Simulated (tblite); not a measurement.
**Geometry relaxation of C7H11NO**

C7H11NO, SMILES CCNCCC#CC=O, computed with GFN2-xTB geometry optimisation, gas phase (tblite 0.8.0).

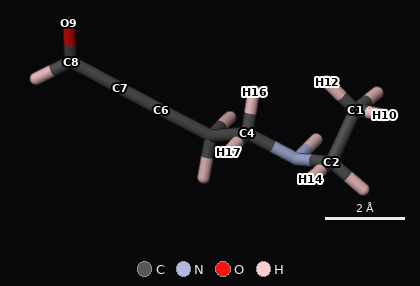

The structure as given in the input (stick view, seen at a tilt; atoms are numbered from 1 in the order of the input). Bond lengths as drawn: C–C 1.21 to 1.55 Å, C–H 1.08 to 1.10 Å, C–N 1.46 to 1.48 Å, C–O 1.21 Å and H–N 1.02 Å.

Input file:
```
{"job": {"xc": "GFN2-xTB", "basis": "xTB", "kind": "relax"}, "charge": 0, "multiplicity": 1}
C     -2.874500     1.276000    -0.207100
C     -2.449700    -0.002100    -0.903800
N     -1.435900    -0.764700    -0.133900
C     -0.118200    -0.131000    -0.183200
C      0.916700    -1.039600     0.521800
C      2.249300    -0.422600     0.494500
C      3.342800     0.092200     0.481100
C      4.651900     0.710000     0.473900
O      4.772500     1.915800     0.552200
H     -3.703100     1.742900    -0.765000
H     -3.249800     1.079600     0.806000
H     -2.070900     2.002000    -0.143400
H     -3.329700    -0.648500    -1.000400
H     -2.081600     0.205800    -1.910300
H     -1.755700    -0.849800     0.832600
H     -0.139700     0.839100     0.335700
H      0.190300     0.030200    -1.212000
H      0.957400    -2.017500     0.012000
H      0.618100    -1.220600     1.559000
H      5.504600     0.017100     0.387300
```

The first line tells a small driver script what to run in tblite; the rest is the geometry in Å.

Machine: 1 CPU thread, shared host.

Launched with:
```bash
OMP_NUM_THREADS=1 python <driver script> task.json out
```

Log:
```
step      E/eV     max force
  0    -747.89667    1.400
  1    -747.94869    1.308
  2    -747.96365    1.559
  3    -747.98261    0.644
  4    -747.99191    0.356
  5    -747.99771    0.149
  6    -748.00156    0.139
  7    -748.00441    0.146
  8    -748.00838    0.146
  9    -748.01048    0.094
 10    -748.01184    0.079
 11    -748.01277    0.061
 12    -748.01355    0.077
 13    -748.01415    0.067
 14    -748.01468    0.057
 15    -748.01522    0.065
 16    -748.01572    0.047
 17    -748.01608    0.042
 18    -748.01633    0.040
 19    -748.01633    0.040
 20    -748.01643    0.031
 21    -748.01653    0.131
 22    -748.01664    0.064
 23    -748.01669    0.041
 24    -748.01675    0.015
 25    -748.01688    0.043
 26    -748.01695    0.031
 27    -748.01704    0.025
 28    -748.01719    0.047
 29    -748.01737    0.058
 30    -748.01754    0.040
 31    -748.01767    0.027
 32    -748.01781    0.031
 33    -748.01799    0.057
 34    -748.01818    0.053
 35    -748.01836    0.040
 36    -748.01857    0.037
 37    -748.01888    0.069
 38    -748.01929    0.095
 39    -748.01968    0.073
 40    -748.01997    0.046
 41    -748.02020    0.045
 42    -748.02053    0.088
 43    -748.02096    0.105
 44    -748.02138    0.074
 45    -748.02169    0.046
 46    -748.02197    0.058
 47    -748.02229    0.088
 48    -748.02260    0.075
 49    -748.02283    0.032
 50    -748.02298    0.031
 51    -748.02314    0.051
 52    -748.02334    0.066
 53    -748.02354    0.048
 54    -748.02369    0.028
 55    -748.02382    0.043
 56    -748.02394    0.050
 57    -748.02407    0.033
 58    -748.02413    0.020
 59    -748.02416    0.016
 60    -748.02420    0.018
 61    -748.02423    0.014
 62    -748.02425    0.012
 63    -748.02427    0.010
 64    -748.02428    0.013
 65    -748.02430    0.013
 66    -748.02431    0.009
 67    -748.02433    0.007
 68    -748.02434    0.009
 69    -748.02435    0.011
 70    -748.02436    0.007
 71    -748.02437    0.008
 72    -748.02438    0.006
 73    -748.02439    0.005
 74    -748.02439    0.005
 75    -748.02440    0.005
 76    -748.02440    0.005
 77    -748.02441    0.005
 78    -748.02441    0.005
 79    -748.02442    0.006
 80    -748.02443    0.007
 81    -748.02444    0.007
 82    -748.02445    0.008
 83    -748.02446    0.012
 84    -748.02448    0.014
 85    -748.02450    0.015
 86    -748.02453    0.014
 87    -748.02456    0.047
 88    -748.02460    0.017
 89    -748.02465    0.024
 90    -748.02469    0.027
 91    -748.02471    0.015
 92    -748.02472    0.008
 93    -748.02473    0.008
 94    -748.02473    0.006
 95    -748.02474    0.006
 96    -748.02475    0.006
 97    -748.02475    0.004
 98    -748.02476    0.004
 99    -748.02476    0.005
100    -748.02477    0.005
101    -748.02477    0.007
102    -748.02478    0.007
103    -748.02479    0.007
104    -748.02479    0.006
105    -748.02480    0.006
106    -748.02481    0.007
107    -748.02482    0.005
108    -748.02482    0.008
109    -748.02483    0.007
110    -748.02484    0.006
111    -748.02484    0.006
112    -748.02485    0.008
113    -748.02486    0.012
114    -748.02487    0.010
115    -748.02489    0.009
116    -748.02490    0.011
117    -748.02491    0.009
118    -748.02492    0.013
119    -748.02494    0.009
120    -748.02495    0.009
121    -748.02496    0.008
122    -748.02497    0.009
123    -748.02499    0.016
124    -748.02500    0.009
125    -748.02501    0.007
126    -748.02502    0.006
127    -748.02502    0.006
128    -748.02502    0.005
129    -748.02503    0.003
```

Trajectory as extended XYZ (Å, eV, eV/Å), 5 of the 12 frames kept, from step=0 to step=129:
```
20
Properties=species:S:1:pos:R:3:forces:R:3 step=0 energy=-747.89667
C    -2.8745    1.2760   -0.2071   -0.7620   0.5690  -0.0140
C    -2.4497   -0.0021   -0.9038    0.2030  -0.6570   0.6810
N    -1.4359   -0.7647   -0.1339   -0.1570   0.3900  -0.9300
C    -0.1182   -0.1310   -0.1832   -0.1540  -0.2830   0.9100
C     0.9167   -1.0396    0.5218    0.5410   0.2070  -0.4080
C     2.2493   -0.4226    0.4945   -0.4750  -0.2620   0.1220
C     3.3428    0.0922    0.4811    0.4390  -0.2640  -0.0280
C     4.6519    0.7100    0.4739   -1.0940   0.8720   0.0530
O     4.7725    1.9158    0.5522    0.3190  -0.8030  -0.0590
H    -3.7031    1.7429   -0.7650    0.3300  -0.1300   0.1720
H    -3.2498    1.0796    0.8060    0.1750  -0.0500  -0.2390
H    -2.0709    2.0020   -0.1434    0.0920   0.0070  -0.0070
H    -3.3297   -0.6485   -1.0004    0.1050  -0.0740   0.0060
H    -2.0816    0.2058   -1.9103    0.1870  -0.0580   0.1360
H    -1.7557   -0.8498    0.8326    0.1280   0.0680  -0.2360
H    -0.1397    0.8391    0.3357    0.2350   0.1100  -0.0670
H     0.1903    0.0302   -1.2120   -0.1360  -0.0670  -0.1750
H     0.9574   -2.0175    0.0120   -0.0030   0.3180   0.1160
H     0.6181   -1.2206    1.5590    0.0770   0.1090  -0.0520
H     5.5046    0.0171    0.3873   -0.0500  -0.0030   0.0200
20
Properties=species:S:1:pos:R:3:forces:R:3 step=35 energy=-748.01836
C    -2.9023    1.2908   -0.2212    0.0030   0.0060  -0.0010
C    -2.4436   -0.0185   -0.8709   -0.0060   0.0020   0.0100
N    -1.4024   -0.7321   -0.1557    0.0000  -0.0010  -0.0030
C    -0.1019   -0.0926   -0.1479    0.0000   0.0040   0.0060
C     0.9229   -1.0339    0.5019    0.0000  -0.0040   0.0010
C     2.2364   -0.4422    0.4975    0.0200   0.0020   0.0150
C     3.3205    0.0870    0.4875   -0.0070  -0.0290  -0.0100
C     4.6003    0.7114    0.4743   -0.0040  -0.0030   0.0030
O     4.7993    1.8972    0.5241    0.0150   0.0030  -0.0040
H    -3.7112    1.7298   -0.7988   -0.0060  -0.0080   0.0040
H    -3.2601    1.1044    0.7906   -0.0060   0.0070  -0.0090
H    -2.0888    2.0108   -0.1731    0.0110  -0.0020  -0.0120
H    -3.2982   -0.6978   -0.9445    0.0030  -0.0100  -0.0060
H    -2.0819    0.1774   -1.8845    0.0250  -0.0040   0.0310
H    -1.7064   -0.9007    0.8001   -0.0010  -0.0020  -0.0150
H    -0.0801    0.8723    0.3854   -0.0100   0.0030   0.0040
H     0.1892    0.0930   -1.1866   -0.0300  -0.0020   0.0040
H     0.9370   -1.9885   -0.0294    0.0000   0.0130  -0.0340
H     0.6322   -1.2337    1.5379    0.0100   0.0180   0.0080
H     5.4339   -0.0195    0.4104   -0.0160   0.0080   0.0060
20
Properties=species:S:1:pos:R:3:forces:R:3 step=70 energy=-748.02436
C    -2.9253    1.2858   -0.2731    0.0000  -0.0030  -0.0010
C    -2.4474   -0.0482   -0.8556   -0.0010   0.0030   0.0000
N    -1.4062   -0.7187   -0.1027   -0.0030  -0.0030  -0.0010
C    -0.1282   -0.0365   -0.0590   -0.0060   0.0020  -0.0010
C     0.9389   -1.0129    0.4581    0.0000   0.0020  -0.0010
C     2.2513   -0.4200    0.4632    0.0070  -0.0010  -0.0010
C     3.3466    0.0857    0.4654   -0.0030  -0.0030  -0.0010
C     4.6408    0.6792    0.4742   -0.0020  -0.0020   0.0010
O     4.8739    1.8593    0.4382   -0.0020   0.0040  -0.0040
H    -3.7512    1.6741   -0.8629    0.0040   0.0010  -0.0010
H    -3.2671    1.1523    0.7523    0.0020  -0.0010  -0.0040
H    -2.1233    2.0206   -0.2799   -0.0060  -0.0010   0.0030
H    -3.2919   -0.7414   -0.9133    0.0020   0.0060   0.0020
H    -2.0709    0.1094   -1.8704    0.0030  -0.0020   0.0040
H    -1.7324   -0.9038    0.8418    0.0020  -0.0010   0.0000
H    -0.1244    0.8672    0.5719    0.0020   0.0020   0.0050
H     0.1250    0.2655   -1.0793    0.0030  -0.0020  -0.0030
H     0.9403   -1.9069   -0.1705    0.0030  -0.0020  -0.0020
H     0.6924   -1.3207    1.4787   -0.0030   0.0000   0.0020
H     5.4540   -0.0754    0.5201   -0.0040   0.0000   0.0020
20
Properties=species:S:1:pos:R:3:forces:R:3 step=93 energy=-748.02473
C    -2.9249    1.2901   -0.2721    0.0010  -0.0010   0.0010
C    -2.4419   -0.0418   -0.8544    0.0010  -0.0030   0.0000
N    -1.4075   -0.7171   -0.0965    0.0030   0.0000  -0.0010
C    -0.1257   -0.0424   -0.0504    0.0020   0.0010  -0.0010
C     0.9399   -1.0264    0.4563   -0.0010   0.0010  -0.0010
C     2.2524   -0.4334    0.4611    0.0030   0.0030  -0.0010
C     3.3442    0.0797    0.4604   -0.0070  -0.0030   0.0030
C     4.6321    0.6867    0.4666   -0.0020   0.0030   0.0020
O     4.8528    1.8659    0.3699    0.0000  -0.0070  -0.0030
H    -3.7345    1.6870   -0.8786    0.0000   0.0030   0.0030
H    -3.2911    1.1507    0.7438    0.0000  -0.0020   0.0020
H    -2.1196    2.0208   -0.2542    0.0020   0.0000  -0.0010
H    -3.2869   -0.7332   -0.9224   -0.0010  -0.0020   0.0010
H    -2.0561    0.1193   -1.8651    0.0020  -0.0010  -0.0010
H    -1.7373   -0.9009    0.8469   -0.0010   0.0010  -0.0010
H    -0.1146    0.8570    0.5870   -0.0030  -0.0020  -0.0010
H     0.1270    0.2650   -1.0692    0.0010   0.0030   0.0000
H     0.9398   -1.9144   -0.1809    0.0000   0.0010   0.0020
H     0.6948   -1.3439    1.4744    0.0020   0.0020  -0.0010
H     5.4519   -0.0542    0.5743   -0.0030   0.0020   0.0000
20
Properties=species:S:1:pos:R:3:forces:R:3 step=129 energy=-748.02503
C    -2.9157    1.2901   -0.2649   -0.0010  -0.0010   0.0010
C    -2.4400   -0.0385   -0.8607    0.0010  -0.0010   0.0000
N    -1.4078   -0.7247   -0.1095    0.0020  -0.0020  -0.0010
C    -0.1297   -0.0444   -0.0454    0.0000   0.0010   0.0000
C     0.9376   -1.0272    0.4589   -0.0010   0.0010  -0.0010
C     2.2488   -0.4317    0.4623   -0.0010  -0.0010   0.0010
C     3.3391    0.0845    0.4612    0.0000  -0.0020   0.0000
C     4.6273    0.6903    0.4602    0.0010   0.0020  -0.0010
O     4.8548    1.8570    0.2714    0.0010  -0.0030   0.0000
H    -3.7222    1.6992   -0.8675   -0.0010   0.0000   0.0010
H    -3.2834    1.1421    0.7492    0.0000  -0.0010   0.0020
H    -2.1056    2.0152   -0.2387   -0.0020   0.0010  -0.0020
H    -3.2880   -0.7256   -0.9348    0.0010   0.0000   0.0000
H    -2.0535    0.1304   -1.8699    0.0000   0.0010   0.0000
H    -1.7417   -0.9250    0.8291    0.0000   0.0030   0.0000
H    -0.1293    0.8473    0.6026    0.0010   0.0010   0.0000
H     0.1291    0.2768   -1.0585    0.0020  -0.0010   0.0010
H     0.9402   -1.9130   -0.1814   -0.0010   0.0000   0.0000
H     0.6946   -1.3492    1.4760   -0.0010   0.0010  -0.0010
H     5.4404   -0.0392    0.6575    0.0010   0.0020   0.0020
```

Key numbers:

| quantity | value |
| --- | --- |
| outcome | converged |
| total energy | −748.0250 eV |
| wall time | 0.74 s |
| peak memory | 0.2 GiB |

Hardware used: one thread of Arm Neoverse V2. The machine was shared with other jobs.
